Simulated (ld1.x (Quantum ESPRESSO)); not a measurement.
# Pseudopotential generation for Ce: TM, LDA (PW92)

Do these settings give a usable potential? It is generated, then checked for transferability, scattering, ghosts and hardness.

Method: ld1.x (Quantum ESPRESSO) 7.5, LDA (PW92), scalar-relativistic.

**1. Settings**

The settings as typed:

```json
{
 "element": "cerium (Ce, Z = 58)",
 "type": "norm-conserving Troullier–Martins (Kleinman–Bylander form)",
 "frozen core": "[Xe]",
 "valence charge": "4",
 "reference configuration": "4f0 5d2 6s2 6p0",
 "partial waves": "6s (bound): rc 2.85 bohr; 6p (bound, empty): rc 4.20 bohr; 4f (bound, empty): rc 0.85 bohr; 5d (bound): rc 3.60 bohr",
 "local potential": "the d channel",
 "core correction": "Bessel-smoothed model core, default radius (core density twice the valence density)"
}
```

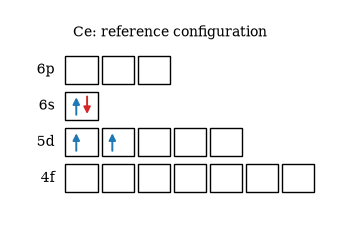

The outer shells as boxes. The arrows follow Hund's rule for the drawing; the calculation itself is spin-unpolarised.

**2. The generation run**

Ce.in reads:

```
 &input
   title='Ce', zed=58., rel=1, dft='PW', iswitch=3,
   config='[Xe] 4f0 5d2 6s2 6p0',
   nld=4, rlderiv=4.55, eminld=-3.0, emaxld=5.0, deld=0.02
 /
 &inputp
   pseudotype=2, tm=.true., lloc=2,
   nlcc=.true., new_core_ps=.true.,
   file_pseudopw='Ce.UPF', file_wfcaegen='ae.wfc', file_wfcncgen='nc.wfc', file_beta='beta', file_chi='chi'
 /
4
6S  1  0   2.00   0.00  2.85  2.85  0.0
6P  2  1   0.00   0.00  4.20  4.20  0.0
4F  4  3   0.00   0.00  0.85  0.85  0.0
5D  3  2   2.00   0.00  3.60  3.60  0.0
 &test
   configts(1)='4f0 5d2 6s2 6p0'
 /
```

On the command line:

```console
$ ld1.x < Ce.in > Ce.out
```

Output in Ce.out (without the banner and most projector matrices):

```text
     Program LD1 v.7.5
     --------------------------- All-electron run ----------------------------

     Ce
     scalar relativistic calculation

     atomic number is 58.00
     dft =PW   lsd =0 sic =0 latt =0  beta=0.20 tr2=1.0E-14
     Exchange-correlation= PW
                           (   1   4   0   0   0   0   0)
     mesh =1255 r(mesh) = 100.94310 a.u. xmin = -7.00 dx = 0.01250
     1 Ry =  13.60569312 eV, c = 137.03599908

     n l     nl                  e(Ry)          e(Ha)          e(eV)
     1 0     1S 1( 2.00)     -2957.3786     -1478.6893    -40237.1852
     2 0     2S 1( 2.00)      -474.1056      -237.0528     -6450.5359
     2 1     2P 1( 6.00)      -424.8718      -212.4359     -5780.6755
     3 0     3S 1( 2.00)      -102.6173       -51.3086     -1396.1794
     3 1     3P 1( 6.00)       -86.9586       -43.4793     -1183.1326
     4 0     4S 1( 2.00)       -21.2135       -10.6068      -288.6247
     4 1     4P 1( 6.00)       -16.0797        -8.0398      -218.7748
     3 2     3D 1(10.00)       -64.6509       -32.3255      -879.6206
     5 0     5S 1( 2.00)        -3.2382        -1.6191       -44.0583
     5 1     5P 1( 6.00)        -1.9022        -0.9511       -25.8804
     4 2     4D 1(10.00)        -8.6815        -4.3408      -118.1180
     4 3     4F 1( 0.00)        -0.8607        -0.4303       -11.7102
     5 2     5D 1( 2.00)        -0.3076        -0.1538        -4.1846
     6 0     6S 1( 2.00)        -0.3045        -0.1522        -4.1423
     6 1     6P 1( 0.00)        -0.1082        -0.0541        -1.4716

     final scf error:  5.2E-15 reached in  34 iterations

     Etot =  -17707.408666 Ry,   -8853.704333 Ha, -240921.568318 eV

     Ekin =   18764.698303 Ry,    9382.349152 Ha,  255306.726660 eV
     Encl =  -42876.682704 Ry,  -21438.341352 Ha, -583366.987005 eV
     Eh   =    6808.981285 Ry,    3404.490643 Ha,   92640.909848 eV
     Exc  =    -404.405551 Ry,    -202.202775 Ha,   -5502.217821 eV

     normalization and overlap integrals

     s(1S/1S) =  1.000000  <r> =   0.0246  <r2> =    0.0008  r(max) =   0.0158
     s(2S/2S) =  1.000000  <r> =   0.1053  <r2> =    0.0131  r(max) =   0.0887
     s(2P/2P) =  1.000000  <r> =   0.0924  <r2> =    0.0104  r(max) =   0.0717
     s(3S/3S) =  1.000000  <r> =   0.2791  <r2> =    0.0890  r(max) =   0.2565
     s(3P/3P) =  1.000000  <r> =   0.2770  <r2> =    0.0889  r(max) =   0.2502
     s(4S/4S) =  1.000000  <r> =   0.6359  <r2> =    0.4562  r(max) =   0.5928
     s(4P/4P) =  1.000000  <r> =   0.6725  <r2> =    0.5140  r(max) =   0.6154
     s(3D/3D) =  1.000000  <r> =   0.2538  <r2> =    0.0759  r(max) =   0.2049
     s(5S/5S) =  1.000000  <r> =   1.4830  <r2> =    2.4697  r(max) =   1.3526
     s(5P/5P) =  1.000000  <r> =   1.7069  <r2> =    3.2996  r(max) =   1.5137
     s(4D/4D) =  1.000000  <r> =   0.7383  <r2> =    0.6313  r(max) =   0.6470
     s(4F/4F) =  1.000000  <r> =   0.9980  <r2> =    1.2682  r(max) =   0.6887
     s(5D/5D) =  1.000000  <r> =   2.6753  <r2> =    8.5450  r(max) =   2.0433
     s(6S/6S) =  1.000000  <r> =   4.1319  <r2> =   19.3299  r(max) =   3.5415
     s(6P/6P) =  1.000000  <r> =   5.5914  <r2> =   35.8130  r(max) =   4.6625

     ------------------------ End of All-electron run ------------------------

     --------------------- Generating NC pseudopotential ---------------------

      Generating local pot.: lloc=2, matching radius rcloc =   3.6000

      Computing core charge for nlcc:

       r > 2.34 : true rho core
      Core charge pseudized with two Bessel functions
      Integrated core pseudo-charge :  11.61

      Wfc   6S  rcut= 2.828  Using Troullier-Martins method

      Wfc   6P  rcut= 4.219  Using Troullier-Martins method

      Wfc   4F  rcut= 0.852  Using Troullier-Martins method

     ------------------- End of pseudopotential generation -------------------

     [... the all-electron block is printed once more ...]


     Computing logarithmic derivative in   4.57601
     Computing logarithmic derivative in   4.57601
     Computing the partial wave expansion
     R is outside the sphere for l=    0 j= 0.00
     R is outside the sphere for l=    1 j= 0.00
       no projector for channel:   2
     R is outside the sphere for l=    3 j= 0.00

     ---------------------- Testing the pseudopotential ----------------------

     Ce
     scalar relativistic calculation

     atomic number is 58.00   valence charge is  4.00
     dft =PW   lsd =0 sic =0 latt =0  beta=0.20 tr2=1.0E-14
     mesh =1255 r(mesh) = 100.94310 xmin = -7.00 dx = 0.01250

     n l     nl             e AE (Ry)        e PS (Ry)    De AE-PS (Ry)
     4 3     4F   1( 0.00)       -0.86069       -0.86024       -0.00045
     3 2     5D   1( 2.00)       -0.30756       -0.30756        0.00000
     1 0     6S   1( 2.00)       -0.30446       -0.30445       -0.00000
     2 1     6P   1( 0.00)       -0.10816       -0.10816       -0.00000

     eps = 8.3E-15  iter = 18

     Etot =  -17707.408666 Ry,   -8853.704333 Ha, -240921.568318 eV
     Etotps =   -17.910232 Ry,      -8.955116 Ha,    -243.681116 eV

     Ekin =       3.814078 Ry,       1.907039 Ha,      51.893168 eV
     Encl =     -11.564070 Ry,      -5.782035 Ha,    -157.337194 eV
     Ehrt =       4.238366 Ry,       2.119183 Ha,      57.665908 eV
     Ecxc =     -15.017673 Ry,      -7.508837 Ha,    -204.325853 eV
     (Ecc =     -12.682262 Ry,      -6.341131 Ha,    -172.550971 eV)
     Epseu=       0.619068 Ry,       0.309534 Ha,       8.422855 eV

     ---------------------- End of pseudopotential test ----------------------
```

Wall time 3.5 s (1 thread of Neoverse-V2, shared host). This counts the later configuration tests of the new file too.

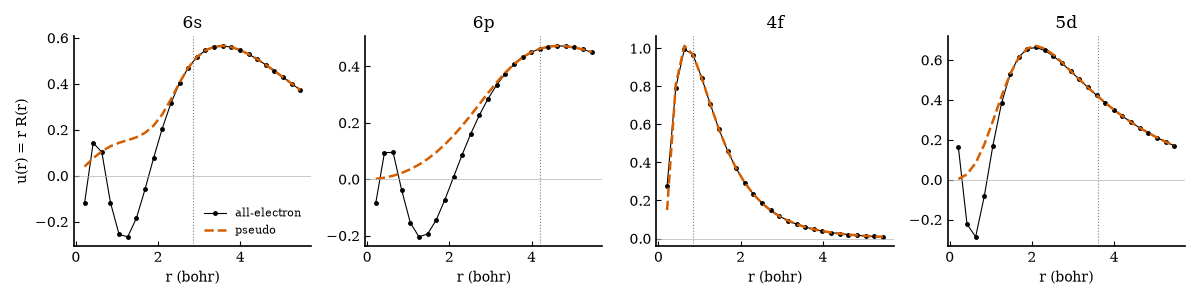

Bound waves of the atom and their pseudo partners (6s, 6p, 4f, 5d), with the matching radii dotted. The curves join 26 sampled radii, too few to resolve the innermost nodes.

(Part 1 of 2 ends here.)
